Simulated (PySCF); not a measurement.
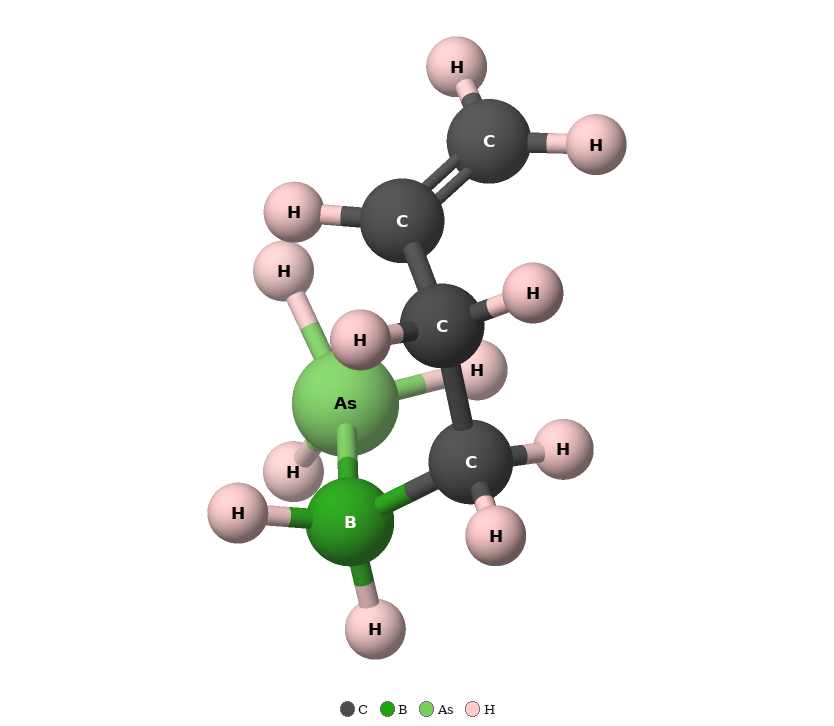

The computed structure is the end point of a GFN2-xTB optimisation. No frequency run is at hand to confirm it as a minimum. Level of theory: CAM-B3LYP/def2-SVPD, gas phase (PySCF 2.14.0). Excitations: vertical, linear response.

**What is the LUMO energy (Kohn–Sham orbital)?**

0.63 eV.

**What is the brightest of the 8 lowest singlets?**

7.53 eV.

**Give the lowest vertical singlet excitation at this level.**

6.61 eV.

**Estimate the mean static polarisability.**

96.6 bohr³.

The geometry is semi-empirical. Around As, B such bond lengths and angles can be off by a tenth of an ångström or more and by several degrees, and values that hang on the shape move with them.

Timing: the TDDFT CAM-B3LYP/def2-SVPD run behind this (18 atoms in its input) took 89 s of wall time on one thread of Arm Neoverse V2, with a peak memory of 1.1 GiB. The host was shared, so the time is rough.
